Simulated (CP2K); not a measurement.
# PBE/DZVP-MOLOPT-SR-GTH (core potential) run of C5H9NO (N-methylpyrrolidone (NMP))

Aim: the energy change on altering one bond length of C5H9NO (N-methylpyrrolidone (NMP)) at PBE/DZVP-MOLOPT-SR-GTH (core potential), from 2 runs. 

Program for the calculation: CP2K 2026.2.

**1. The system as given**

C5H9NO: 16 atoms, total charge 0, spin state singlet. As SMILES, `CN1CCCC1=O`. The coordinates come from a PBE0-D4/def2-TZVP relaxation. This is one conformer, not always the lowest.

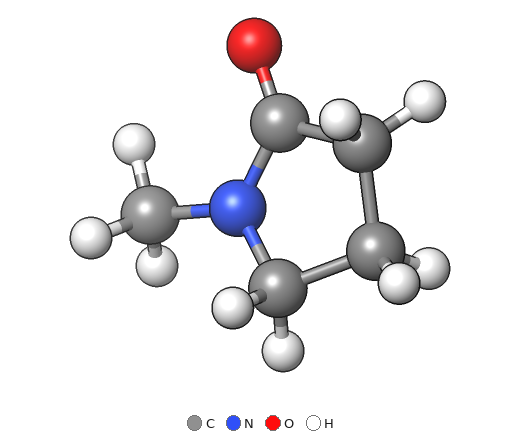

Viewed from a chosen angle; carbon grey, nitrogen blue, oxygen red, hydrogen white.

**2. A single-point energy at PBE/DZVP-MOLOPT-SR-GTH (core potential)**

File gas.inp:

```
&FORCE_EVAL
   METHOD QUICKSTEP
   &DFT
      BASIS_SET_FILE_NAME BASIS_MOLOPT
      POTENTIAL_FILE_NAME GTH_POTENTIALS
      CHARGE 0
      MULTIPLICITY 1
      &QS
         METHOD GPW
         EPS_DEFAULT 1.0E-10
      &END QS
      ! real-space grids
      &MGRID
         CUTOFF 400
         REL_CUTOFF 50
         NGRIDS 4
      &END MGRID
      ! no periodic images
      &POISSON
         PERIODIC NONE
         POISSON_SOLVER MULTIPOLE
      &END POISSON
      &SCF
         SCF_GUESS ATOMIC
         EPS_SCF 1.0E-06
         MAX_SCF 150
         ADDED_MOS 3
         &DIAGONALIZATION
            ALGORITHM STANDARD
         &END DIAGONALIZATION
         &MIXING
            METHOD BROYDEN_MIXING
            ALPHA 0.2
            NBUFFER 8
         &END MIXING
      &END SCF
      &XC
         &XC_FUNCTIONAL PBE
         &END XC_FUNCTIONAL
      &END XC
      &PRINT
         &MOMENTS
            PERIODIC F
            REFERENCE COM
            MAX_MOMENT 1
         &END MOMENTS
         &MO ON
            ENERGIES T
            OCCUPATION_NUMBERS T
            NDIGITS 6
            &EACH
               QS_SCF 0
            &END EACH
            ADD_LAST NUMERIC
         &END MO
         &HIRSHFELD OFF
         &END HIRSHFELD
      &END PRINT
   &END DFT
   &SUBSYS
      &CELL
         ABC [angstrom] 10.8 12.1 10.8
         PERIODIC NONE
      &END CELL
      &COORD
         UNIT bohr
         C     -0.8337094    -3.2407858    -2.2324091
         N     -0.2937201    -0.9770262    -0.8506980
         C      1.6691573    -0.8490539     1.0342849
         C      1.7849030     1.9669781     1.6833113
         C     -0.8629056     2.9206662     1.0749896
         C     -1.8626275     1.0619316    -0.8641151
         O     -3.7332862     1.2978639    -2.1633207
         H     -2.4414695    -2.8619902    -3.4621294
         H      0.7877134    -3.8105760    -3.3816460
         H     -1.3133408    -4.8037216    -0.9601698
         H      1.1814568    -2.0072293     2.6896850
         H      3.4578587    -1.5652790     0.2846305
         H      3.1655558     2.8953439     0.4620002
         H      2.3541641     2.2911984     3.6358709
         H     -0.9357924     4.8407602     0.3365602
         H     -2.1239388     2.8409009     2.7131176
      &END COORD
      &TOPOLOGY
         &CENTER_COORDINATES
         &END CENTER_COORDINATES
      &END TOPOLOGY
      &KIND C
         BASIS_SET DZVP-MOLOPT-SR-GTH-q4
         POTENTIAL GTH-PBE-q4
      &END KIND
      &KIND N
         BASIS_SET DZVP-MOLOPT-SR-GTH-q5
         POTENTIAL GTH-PBE-q5
      &END KIND
      &KIND O
         BASIS_SET DZVP-MOLOPT-SR-GTH-q6
         POTENTIAL GTH-PBE-q6
      &END KIND
      &KIND H
         BASIS_SET DZVP-MOLOPT-SR-GTH-q1
         POTENTIAL GTH-PBE-q1
      &END KIND
   &END SUBSYS
&END FORCE_EVAL

&GLOBAL
   PROJECT_NAME gas
   RUN_TYPE ENERGY
   PRINT_LEVEL MEDIUM
&END GLOBAL
```

On the command line:

```console
OMP_NUM_THREADS=1 cp2k.psmp gas.inp > gas.out
```

The log of the run:

```text
CP2K| version string:                                       CP2K version 2026.2
[...]
 GLOBAL| Method name                                                        CP2K
[...]
 GLOBAL| Run type                                                         ENERGY
[...]
 DFT| Spin restricted Kohn-Sham (RKS) calculation                            RKS
 DFT| Multiplicity                                                             1
[...]
 DFT| Charge                                                                   0
[...]
 FUNCTIONAL| PBE:
 QS| Method:                                                                 GPW
[...]
 QS| Density cutoff [a.u.]:                                                200.0
[...]
 QS| Relative density cutoff [a.u.]:                                        25.0
[...]
                             - Atoms:                                         16
[...]
                             - Spherical basis functions:                    136
[...]
 Number of electrons:                                                         40
[...]
     1 NoMix/Diag. 0.20E+00    3.1     0.97550519       -58.4970802859 -5.85E+01
[...]
    25 Broy./Diag. 0.20E+00    4.7     0.00000068       -59.7775315310 -4.13E-07
  *** SCF run converged in    25 steps ***
[...]
  Overlap energy of the core charge distribution:               0.00000310825624
  Self energy of the core charge distribution:               -145.74613118239483
  Core Hamiltonian energy:                                     44.97019716797707
  Hartree energy:                                              59.11640381397318
  Exchange-correlation energy:                                -18.11800443878957
  Total energy:                                               -59.77753153097792
[...]
                     Mulliken Population Analysis
 #  Atom  Element  Kind  Atomic population                           Net charge
       1     C        1          4.234010                             -0.234010
       2     N        2          4.899899                              0.100101
       3     C        1          4.160372                             -0.160372
       4     C        1          4.180075                             -0.180075
       5     C        1          4.198407                             -0.198407
       6     C        1          3.811652                              0.188348
       7     O        3          6.316422                             -0.316422
       8     H        4          0.909124                              0.090876
       9     H        4          0.918343                              0.081657
      10     H        4          0.917330                              0.082670
      11     H        4          0.910564                              0.089436
      12     H        4          0.912846                              0.087154
[...]
  Dipole moment [Debye]
    X=  0.3149347E+01 Y= -0.1274591E+01 Z=  0.1949023E+01  Total=      3.9168430
 ENERGY| Total FORCE_EVAL ( QS ) energy [hartree]            -59.777531530977924
[...]
```

It took 2.1 min on 1 thread of Intel Xeon at 2.70GHz, shared host; peak memory 2 GiB.

**3. The distorted shape**

File run.inp:

```
&GLOBAL
  PROJECT_NAME run
  RUN_TYPE ENERGY
  PRINT_LEVEL MEDIUM
&END GLOBAL

&FORCE_EVAL
  METHOD QS
  &DFT
    BASIS_SET_FILE_NAME BASIS_MOLOPT
    POTENTIAL_FILE_NAME GTH_POTENTIALS
    CHARGE 0
    MULTIPLICITY 1
    &QS
      METHOD GPW
      EPS_DEFAULT 1.0E-10
    &END QS
    &MGRID
      CUTOFF 400
      REL_CUTOFF 50
      NGRIDS 4
    &END MGRID
    &POISSON
      PERIODIC NONE
      POISSON_SOLVER MULTIPOLE
    &END POISSON
    &SCF
      SCF_GUESS ATOMIC
      EPS_SCF 1.0E-06
      MAX_SCF 40
      &OT ON
        MINIMIZER DIIS
        PRECONDITIONER FULL_ALL
      &END OT
      &OUTER_SCF
        EPS_SCF 1.0E-06
        MAX_SCF 8
      &END OUTER_SCF
    &END SCF
    &XC
      &XC_FUNCTIONAL PBE
      &END XC_FUNCTIONAL
    &END XC
    &PRINT
      &MOMENTS
        PERIODIC F
        REFERENCE COM
        MAX_MOMENT 1
      &END MOMENTS
      &MO_CUBES
        NLUMO 5
        NHOMO -1
        WRITE_CUBE F
      &END MO_CUBES
      &HIRSHFELD OFF
      &END HIRSHFELD
    &END PRINT
  &END DFT
  &SUBSYS
    &CELL
      ABC [angstrom] 10.8 12.1 10.8
      PERIODIC NONE
    &END CELL
    &COORD
      C     -0.550777    -1.788644    -1.084392
      N     -0.265027    -0.590714    -0.353222
      C      0.773683    -0.522994     0.644268
      C      0.834933     0.967186     0.987718
      C     -0.566227     1.471856     0.665808
      C     -1.095257     0.488256    -0.360322
      O     -2.085167     0.613106    -1.047832
      H     -1.401567    -1.588194    -1.735132
      H      0.307243    -2.090164    -1.692542
      H     -0.804587    -2.615714    -0.411152
      H      0.515603    -1.135874     1.520268
      H      1.720223    -0.902004     0.247568
      H      1.675140     1.532150     0.244480
      H      1.136173     1.138756     2.020968
      H     -0.604797     2.487926     0.275048
      H     -1.233537     1.429646     1.532668
    &END COORD
    &TOPOLOGY
      &CENTER_COORDINATES
      &END CENTER_COORDINATES
    &END TOPOLOGY
    &KIND C
      BASIS_SET DZVP-MOLOPT-SR-GTH-q4
      POTENTIAL GTH-PBE-q4
    &END KIND
    &KIND N
      BASIS_SET DZVP-MOLOPT-SR-GTH-q5
      POTENTIAL GTH-PBE-q5
    &END KIND
    &KIND O
      BASIS_SET DZVP-MOLOPT-SR-GTH-q6
      POTENTIAL GTH-PBE-q6
    &END KIND
    &KIND H
      BASIS_SET DZVP-MOLOPT-SR-GTH-q1
      POTENTIAL GTH-PBE-q1
    &END KIND
  &END SUBSYS
&END FORCE_EVAL
```

On the command line:

```console
OMP_NUM_THREADS=1 cp2k.psmp -i run.inp -o run.out
```

The log of the run, cut to the lines that bear on the results:

```text
CP2K| version string:                                       CP2K version 2026.2
[...]
 GLOBAL| Method name                                                        CP2K
[...]
 GLOBAL| Run type                                                         ENERGY
[...]
 DFT| Spin restricted Kohn-Sham (RKS) calculation                            RKS
 DFT| Multiplicity                                                             1
[...]
 DFT| Charge                                                                   0
[...]
 FUNCTIONAL| PBE:
 QS| Method:                                                                 GPW
[...]
 QS| Density cutoff [a.u.]:                                                200.0
[...]
 QS| Relative density cutoff [a.u.]:                                        25.0
[...]
                             - Atoms:                                         16
[...]
                             - Spherical basis functions:                    136
[...]
 Number of electrons:                                                         40
[...]
     1 OT DIIS     0.15E+00    3.7     0.16889711       -55.2973799255 -5.53E+01
[...]
    30 OT DIIS     0.15E+00    3.5     0.00000083       -59.7661641699 -1.06E-10
  *** SCF run converged in    30 steps ***
[...]
  Overlap energy of the core charge distribution:               0.00000281565355
  Self energy of the core charge distribution:               -145.74613118239483
  Core Hamiltonian energy:                                     44.83613012110558
  Hartree energy:                                              59.21606143099721
  Exchange-correlation energy:                                -18.07222735529350
  Total energy:                                               -59.76616416993200
[...]
                     Mulliken Population Analysis
 #  Atom  Element  Kind  Atomic population                           Net charge
       1     C        1          4.234059                             -0.234059
       2     N        2          4.903526                              0.096474
       3     C        1          4.166100                             -0.166100
       4     C        1          4.211740                             -0.211740
[...]
  Dipole moment [Debye]
    X=  0.3120760E+01 Y= -0.1293599E+01 Z=  0.1950434E+01  Total=      3.9008631
[...]
 HOMO - LUMO gap [eV] :    5.408746
 ENERGY| Total FORCE_EVAL ( QS ) energy [hartree]            -59.766164169931997
[...]
```

Wall time 1.9 min (1 thread of Intel Xeon at 2.70GHz, shared host); peak memory 1.1 GiB.

**4. Summary of results**

Level: PBE/DZVP-MOLOPT-SR-GTH (core potential).

| quantity | value |
| --- | --- |
| first shape: total energy | -59.77753 Eh |
| first shape: dipole moment | 3.92 D |
| first shape: HOMO energy | -5.39 eV |
| first shape: LUMO energy | 0.02 eV |
| first shape: HOMO–LUMO gap | 5.41 eV |
| distorted shape: total energy | -59.76616 Eh |
| distorted shape: dipole moment | 3.90 D |
| distorted shape: HOMO energy | -5.39 eV |
| distorted shape: LUMO energy | 0.02 eV |
| distorted shape: HOMO–LUMO gap | 5.41 eV |
| energy change with the C4–H13 bond stretched from 1.092 to 1.256 Å | 0.309 eV |

With the C4–H13 bond stretched from 1.092 to 1.256 Å the energy rises by 0.31 eV (29.8 kJ/mol). The first shape isn't relaxed at this level, so the change isn't measured from a minimum.
